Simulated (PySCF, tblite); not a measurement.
**C4H10BFO: geometry, infrared bands and NMR shifts**

Wanted: the infrared bands and NMR shifts of C4H10BFO (`CCCCOBF`), by calculation.

The runs use tblite 0.8.0 and PySCF 2.14.0, with density-fitted response routines of our own; the level of theory stands in each step. All values are computed, except where a source is named. Atoms count from 0, in the outputs and in this text.

**1. Starting geometry**

17 atoms, charge 0, multiplicity 1; geometry from: force field or distance geometry start.

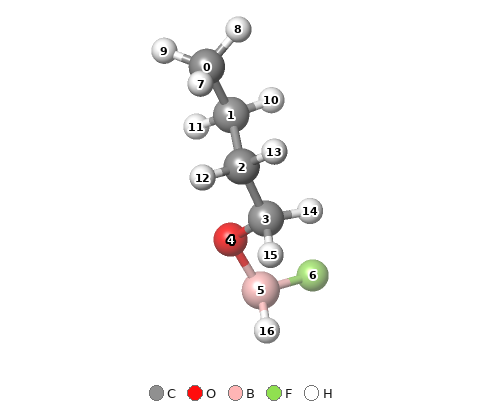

The starting geometry (carbon grey, oxygen red, boron pink, fluorine green, hydrogen white), atoms numbered.

**2. Relaxing the molecule with GFN2-xTB**

Job settings and geometry (Å):

```
{"job": {"kind": "relax", "xc": "GFN2-xTB", "basis": "xTB"}, "charge": 0, "multiplicity": 1}
C     -2.517800     0.641400     0.095000
C     -1.026300     0.807400     0.182500
C     -0.448800    -0.576800     0.446000
C      1.042200    -0.585000     0.556700
O      1.687000    -0.128000    -0.577800
B      3.127900    -0.214800    -0.293800
F      3.601000     0.779400     0.677500
H     -2.749200    -0.422900     0.164300
H     -3.022800     1.164600     0.953600
H     -2.925700     1.028900    -0.863100
H     -0.767000     1.536700     0.976700
H     -0.696200     1.142200    -0.818100
H     -0.812000    -1.323100    -0.284100
H     -0.863700    -0.893500     1.420500
H      1.430200     0.015600     1.421000
H      1.381300    -1.647900     0.709600
H      3.553200    -1.312100    -0.127200
```

Launch:

```
$ OMP_NUM_THREADS=1 python probes_run.py task.json out
```

One launch serves the whole session: the jobs run in the order shown.

The program printed:

```text
step      E/eV     max force
  0    -645.48700    3.805
  1    -646.03251    2.201
  2    -646.24121    1.800
  3    -646.30857    0.783
  4    -646.37578    0.691
  5    -646.39927    0.507
  6    -646.42665    0.503
  7    -646.44342    0.566
  8    -646.47547    0.613
  9    -646.50429    0.520
 10    -646.53910    0.557
 11    -646.57743    0.558
 12    -646.62454    0.801
 13    -646.68227    0.946
 14    -646.72540    0.595
 15    -646.75549    0.407
 16    -646.77704    0.276
 17    -646.78845    0.314
 18    -646.79835    0.290
 19    -646.80611    0.198
 20    -646.81477    0.218
 21    -646.82386    0.276
 22    -646.83728    0.259
 23    -646.84990    0.215
 24    -646.86062    0.215
 25    -646.87133    0.245
 26    -646.88121    0.379
 27    -646.89512    0.291
 28    -646.91179    0.276
 29    -646.93180    0.408
 30    -646.96001    0.591
 31    -646.99711    0.673
 32    -647.03375    0.873
 33    -647.03203    1.411
 34    -647.09451    0.462
 35    -647.11892    0.534
 36    -647.18394    0.443
 37    -647.23569    0.440
 38    -647.28041    0.478
 39    -647.30115    1.165
 40    -647.33494    0.393
 41    -647.35500    0.327
 42    -647.37965    0.333
 43    -647.38946    0.248
 44    -647.39640    0.155
 45    -647.40030    0.144
 46    -647.40335    0.116
 47    -647.40574    0.102
 48    -647.40746    0.089
 49    -647.40868    0.088
 50    -647.40983    0.094
 51    -647.41126    0.100
 52    -647.41324    0.111
 53    -647.41576    0.131
 54    -647.41898    0.147
 55    -647.42317    0.166
 56    -647.42814    0.184
 57    -647.43368    0.234
 58    -647.44109    0.240
 59    -647.44856    0.223
 60    -647.45467    0.184
 61    -647.45881    0.253
 62    -647.46030    0.184
 63    -647.46584    0.150
 64    -647.46881    0.136
 65    -647.47125    0.131
 66    -647.47347    0.153
 67    -647.47577    0.144
 68    -647.47785    0.111
 69    -647.47983    0.120
 70    -647.48128    0.083
 71    -647.48278    0.083
 72    -647.48349    0.084
 73    -647.48423    0.080
 74    -647.48532    0.068
 75    -647.48631    0.066
 76    -647.48727    0.084
 77    -647.48836    0.082
 78    -647.48998    0.100
 79    -647.49199    0.108
 80    -647.49366    0.095
 81    -647.49325    0.144
 82    -647.49517    0.097
 83    -647.49574    0.088
 84    -647.49860    0.085
 85    -647.50052    0.110
 86    -647.50414    0.145
 87    -647.50700    0.150
 88    -647.51120    0.129
 89    -647.51433    0.143
 90    -647.51748    0.137
 91    -647.52002    0.118
 92    -647.52162    0.098
 93    -647.52223    0.124
 94    -647.52346    0.064
 95    -647.52415    0.052
 96    -647.52481    0.052
 97    -647.52521    0.045
 98    -647.52546    0.045
 99    -647.52580    0.048
100    -647.52633    0.045
101    -647.52701    0.047
102    -647.52760    0.051
103    -647.52807    0.059
104    -647.52851    0.061
105    -647.52906    0.060
106    -647.52979    0.057
107    -647.53047    0.047
108    -647.53081    0.033
109    -647.53094    0.028
110    -647.53102    0.026
111    -647.53109    0.019
112    -647.53117    0.012
113    -647.53119    0.008
```

Relaxation path: (not every step is listed)

```
step  energy from step 0 (eV)  largest force (eV/Å)
   0                   0.0000                3.8054
   1                  -0.5455                2.2007
   2                  -0.7542                1.7996
   3                  -0.8216                0.7827
   4                  -0.8888                0.6906
   5                  -0.9123                0.5072
   6                  -0.9397                0.5030
   7                  -0.9564                0.5656
   8                  -0.9885                0.6131
  18                  -1.3114                0.2896
  28                  -1.4248                0.2755
  38                  -1.7934                0.4779
  48                  -1.9205                0.0894
  58                  -1.9541                0.2402
  68                  -1.9909                0.1106
  78                  -2.0030                0.0999
  88                  -2.0242                0.1286
  98                  -2.0385                0.0449
 108                  -2.0438                0.0333
 109                  -2.0439                0.0276
 110                  -2.0440                0.0256
 111                  -2.0441                0.0193
 112                  -2.0442                0.0124
 113                  -2.0442                0.0083
```

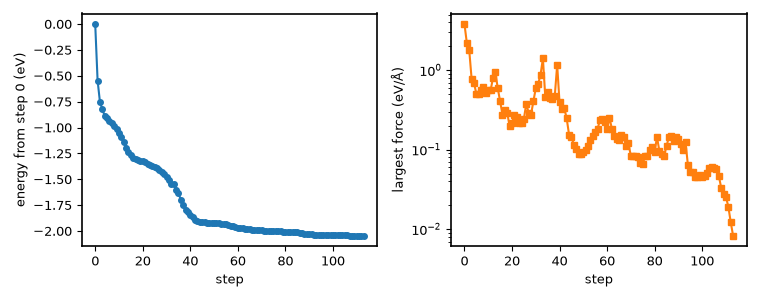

Energy and largest force along the relaxation.

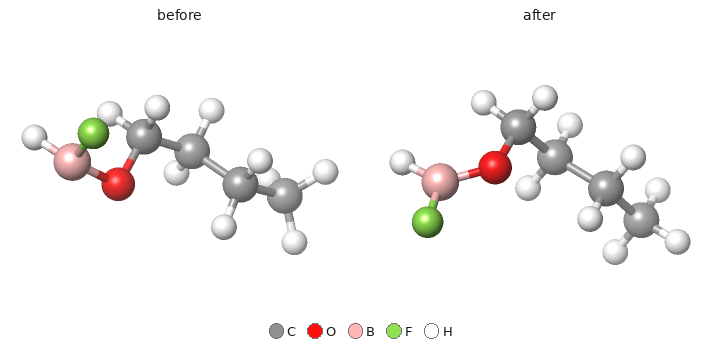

The geometry before (left) and after (right).

Distances of close pairs at the start and the end, largest changes first:

```
  bond  before (Å)  after (Å)  change (Å)
 O4–B5       1.471      1.321      -0.150
 B5–F6       1.468      1.329      -0.139
 C0–H8       1.125      1.088      -0.037
 C2–C3       1.495      1.529      +0.034
C3–H15       1.126      1.097      -0.029
 C3–O4       1.383      1.410      +0.027
C3–H14       1.122      1.096      -0.026
 C0–H9       1.111      1.087      -0.024
```

The end geometry stands in the next job.

**3. Infrared spectrum with GFN2-xTB**

Job settings and geometry (Å):

```
{"job": {"kind": "ir", "xc": "GFN2-xTB", "basis": "xTB"}, "charge": 0, "multiplicity": 1}
C     -2.423881     0.645091    -0.189468
C     -1.026886     0.764596     0.405408
C     -0.379719    -0.603645     0.610633
C      1.040844    -0.483869     1.163661
O      1.868428     0.209516     0.256919
B      2.847739    -0.328063    -0.448575
F      3.483814     0.494246    -1.276362
H     -2.386461     0.152695    -1.158598
H     -3.069564     0.063062     0.465026
H     -2.866589     1.629150    -0.321973
H     -1.083115     1.281843     1.365486
H     -0.392797     1.355973    -0.256425
H     -0.340121    -1.135037    -0.342790
H     -0.972124    -1.198110     1.308983
H      1.032834     0.095331     2.093526
H      1.451774    -1.480919     1.366272
H      3.208825    -1.449831    -0.402169
```

The program printed:

```text
mode    cm-1     km/mol
  1      37.6      0.47
  2      77.9      0.47
  3      84.2      3.30
  4     151.0      1.83
  5     229.0      1.07
  6     234.1      0.16
  7     282.4      0.30
  8     324.4      0.62
  9     475.2     17.82
 10     523.7      3.42
 11     775.7     44.53
 12     786.8     81.22
 13     864.3      7.70
 14     890.6      8.84
 15     956.9     27.52
 16     989.0      3.58
 17    1030.1      9.26
 18    1061.2     45.85
 19    1098.6     12.12
 20    1127.6     10.22
 21    1139.2      4.80
 22    1179.4     67.88
 23    1224.9     36.95
 24    1242.2     17.32
 25    1277.7      1.02
 26    1300.6     10.16
 27    1328.7    144.72
 28    1364.9      5.22
 29    1369.7    458.78
 30    1416.3      1.68
 31    1464.6      1.99
 32    1475.4      0.47
 33    1493.1      0.23
 34    1503.5      3.34
 35    1505.9      2.26
 36    2553.7    161.84
 37    2899.7     52.13
 38    2930.0     23.93
 39    2972.3      4.25
 40    2982.9     40.59
 41    2986.1     56.16
 42    3002.0     24.04
 43    3030.9     60.75
 44    3036.4     49.55
 45    3043.3     31.69
```

The strongest bands and the atoms that carry them (share of the mass-weighted mode):

| cm⁻¹ | km/mol | atoms |
| --- | --- | --- |
| 787 | 81.2 | H16 32 %, B5 19 %, H11 11 %, H10 11 % |
| 1179 | 67.9 | B5 31 %, F6 15 %, O4 12 %, C3 10 % |
| 1329 | 144.7 | H15 38 %, H14 22 %, C3 21 % |
| 1370 | 458.8 | B5 45 %, O4 31 %, H14 13 % |
| 2554 | 161.8 | H16 93 % |
| 2900 | 52.1 | H15 89 % |
| 2986 | 56.2 | H12 63 %, H10 16 % |
| 3031 | 60.8 | H8 76 %, H7 11 % |

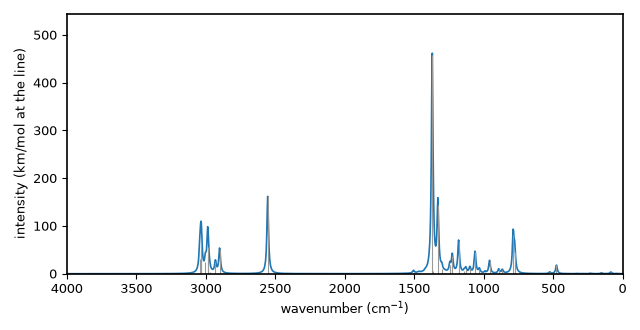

The infrared spectrum from these modes, unscaled. Lines are broadened to a width of 14 cm⁻¹ (Lorentzian).

**4. NMR shieldings: PBE0/pcSseg-1**

Settings changed since step 3:

```diff
@@ -1,2 +1,2 @@
-{"job": {"kind": "ir", "xc": "GFN2-xTB", "basis": "xTB"}, "charge": 0, "multiplicity": 1}
+{"job": {"kind": "nmr", "xc": "PBE0", "basis": "pcSseg-1"}, "charge": 0, "multiplicity": 1}
 C     -2.423881     0.645091    -0.189468
```

Level: GIAO PBE0/pcSseg-1 NMR shielding, non-relativistic, gas phase.

The program printed:

```text
coarse grid: 13808 points
cycle   1  E = -357.8675942524  dE =  6.733e-01  |g| = 7.284e-01  |ddm| = 3.377e+00
cycle   2  E = -357.7746355560  dE =  9.296e-02  |g| = 1.046e+00  |ddm| = 1.158e+00
cycle   3  E = -357.9653549798  dE = -1.907e-01  |g| = 8.797e-02  |ddm| = 7.165e-01
cycle   4  E = -357.9665096122  dE = -1.155e-03  |g| = 4.605e-02  |ddm| = 8.003e-02
cycle   5  E = -357.9668784316  dE = -3.688e-04  |g| = 9.247e-03  |ddm| = 3.066e-02
cycle   6  E = -357.9668908373  dE = -1.241e-05  |g| = 3.369e-03  |ddm| = 7.028e-03
cycle   7  E = -357.9668930503  dE = -2.213e-06  |g| = 3.984e-04  |ddm| = 2.357e-03
final grid: 132576 points
cycle   8  E = -358.0232240159  dE = -5.272e-05  |g| = 1.109e-02  |ddm| = 2.463e-02
cycle   9  E = -358.0232040419  dE =  1.997e-05  |g| = 1.539e-02  |ddm| = 1.628e-02
cycle  10  E = -358.0232490583  dE = -4.502e-05  |g| = 1.667e-03  |ddm| = 9.503e-03
cycle  11  E = -358.0232496321  dE = -5.738e-07  |g| = 2.263e-04  |ddm| = 1.325e-03
cycle  12  E = -358.0232496420  dE = -9.880e-09  |g| = 7.633e-05  |ddm| = 2.384e-04
cycle  13  E = -358.0232496430  dE = -1.092e-09  |g| = 2.431e-05  |ddm| = 7.207e-05
cycle  14  E = -358.0232496431  dE = -9.811e-11  |g| = 6.007e-06  |ddm| = 1.532e-05
converged SCF energy = -358.0232496431

GIAO shielding tensors (ppm)
atom      isotropic    diamagn.    paramagn.     s11        s22        s33       span
  0 C      170.100     245.738     -75.637    159.447    163.396    187.458     28.011
  1 C      162.740     248.109     -85.369    147.355    169.964    170.900     23.545
  2 C      145.937     250.128    -104.191    134.548    139.991    163.271     28.723
  3 C      116.796     243.308    -126.511     88.799    109.069    152.521     63.723
  4 O      171.392     396.806    -225.414    -26.324    228.155    312.345    338.668
  5 B       76.730     194.970    -118.240     57.094     83.237     89.860     32.766
  6 F      252.444     467.529    -215.085     76.009    290.490    390.834    314.825
  7 H       30.813      29.927       0.886     26.565     29.124     36.749     10.184
  8 H       30.781      28.918       1.863     26.684     28.817     36.842     10.158
  9 H       30.337      27.980       2.356     25.686     27.604     37.720     12.034
 10 H       30.546      31.504      -0.958     25.705     29.974     35.959     10.254
 11 H       29.621      32.206      -2.585     23.897     30.671     34.295     10.397
 12 H       30.368      33.350      -2.981     26.550     30.464     34.091      7.541
 13 H       30.339      32.135      -1.797     26.087     29.683     35.246      9.159
 14 H       27.676      29.307      -1.631     23.406     27.453     32.170      8.763
 15 H       27.228      30.000      -2.772     22.701     27.728     31.254      8.553
 16 H       27.420      29.735      -2.315     24.991     26.764     30.506      5.516
```

Run time: 43 s. Hardware: 1 thread of Arm Neoverse N1, shared host; peak memory 0.75 GiB.

The references, computed at this level on geometries of the same kind, shield at (ppm): ¹H TMS 31.72, ¹³C TMS 186.9, ¹⁹F CFCl3 170.9, ¹⁷O H2O 336.1, ¹¹B BF3·OEt2 100.1. Their shielding less the atom's gives the shift. The references are single molecules in the gas phase, so shifts against H2O, NH3, PH3, H3PO4 or CFCl3 are not on the usual liquid scales and can be off by tens of ppm. Atoms listed in one row are averaged.

```
     atoms                         environment  σ (ppm)  δ (ppm)  δ scaled to CDCl3
        C3                 sp3 CH2 bonded to O    116.8     70.1               66.5
        C2                             sp3 CH2    145.9     41.0               38.1
        C1                             sp3 CH2    162.7     24.2               21.7
        C0                       methyl carbon    170.1     16.8               14.5
       H16  hydrogen on a boron bonded to F, O    27.42     4.30                  –
  H14, H15  hydrogen on an sp3 CH2 bonded to O    27.45     4.26               4.13
  H10, H11              hydrogen on an sp3 CH2    30.08     1.63               1.65
  H12, H13              hydrogen on an sp3 CH2    30.35     1.36               1.39
H7, H8, H9         hydrogen on a methyl carbon    30.64     1.07               1.12
        O4               oxygen bonded to C, B    171.4    164.7                  –
        B5             boron bonded to F, O, H     76.7     23.3                  –
        F6                fluorine bonded to B    252.4    -81.5                  –
```

The scaled column applies a straight-line fit of computed shieldings to shifts measured in CDCl3, and one for carbons that bear F (root-mean-square error 0.16 ppm for H, 1.9 ppm for C).

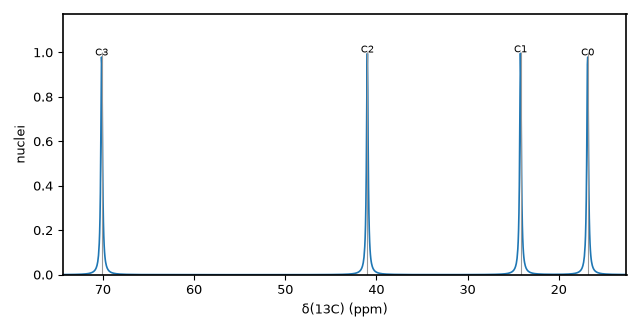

¹³C lines at the computed shifts, without couplings. Lines are broadened to a width of 0.21 ppm (Lorentzian).

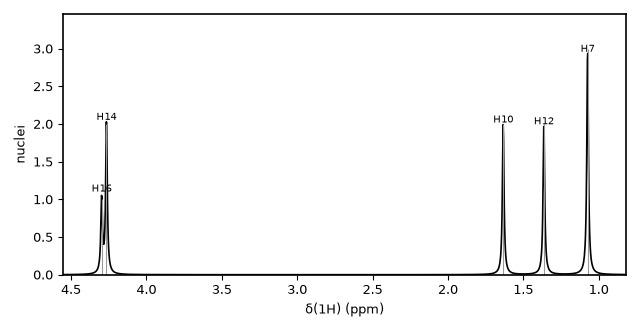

¹H lines at the computed shifts, without couplings. Lines are broadened to a width of 0.01 ppm (Lorentzian).

The run also stored atomic charges by several schemes (e):

| atoms | Mulliken | IAO | Hirshfeld | ESP fit |
| --- | --- | --- | --- | --- |
| C0 | -0.26 | -0.42 | -0.12 | -0.43 |
| C1 | -0.29 | -0.25 | -0.07 | 0.32 |
| C2 | -0.26 | -0.26 | -0.07 | -0.08 |
| C3 | 0.09 | -0.04 | 0.02 | -0.07 |
| O4 | -0.47 | -0.38 | -0.16 | -0.42 |
| B5 | 0.55 | 0.49 | 0.24 | 0.72 |
| F6 | -0.30 | -0.33 | -0.16 | -0.33 |

Hirshfeld charges:

C0 -0.12; C1 -0.07; C2 -0.07; C3 0.02; O4 -0.16; B5 0.24; F6 -0.16; H7 0.04; H8 0.04; H9 0.04; H10 0.04; H11 0.04; H12 0.04; H13 0.04; H14 0.05; H15 0.04; H16 -0.06

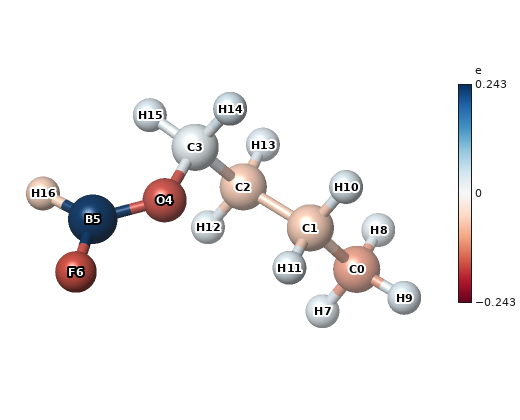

Hirshfeld charges, as colours on the atoms.

Mayer bond orders: C0–C1 1.07, C1–C2 1.02, C2–C3 1.05, C3–O4 0.86, O4–B5 1.24, B5–F6 1.10.

**5. Results**

| quantity | value |
| --- | --- |
| strongest single infrared mode (GFN2-xTB) | 1370 cm⁻¹, 459 km/mol |
| zero-point energy (GFN2-xTB) | 88.2 kcal/mol |
| ¹³C shifts against TMS (PBE0/pcSseg-1) | 70.1, 41.0, 24.2, 16.8 ppm |
| ¹H shifts against TMS (PBE0/pcSseg-1, means over atoms taken as alike) | 4.30, 4.26, 1.63, 1.36, 1.07 ppm |
| ¹⁷O shifts against H2O (PBE0/pcSseg-1) | 164.7 ppm |
| ¹¹B shifts against BF3·OEt2 (PBE0/pcSseg-1) | 23.3 ppm |
| ¹⁹F shifts against CFCl3 (PBE0/pcSseg-1) | -81.5 ppm |

**Reading.** The optimisation took 113 steps and gained 2.044 eV; among the close pairs (by a distance rule), O4–B5 changed most, from 1.471 to 1.321 Å. No mode is imaginary among the 45: a minimum at this level. The strongest single mode, at 1370 cm⁻¹, moves mainly B5 and O4. GFN2-xTB is a fitted tight-binding method: band positions and strengths are rough. Its intensities can rank the bands wrongly. At PBE0/pcSseg-1: The largest span, 339 ppm, is at O4, where the paramagnetic term is -225 ppm.
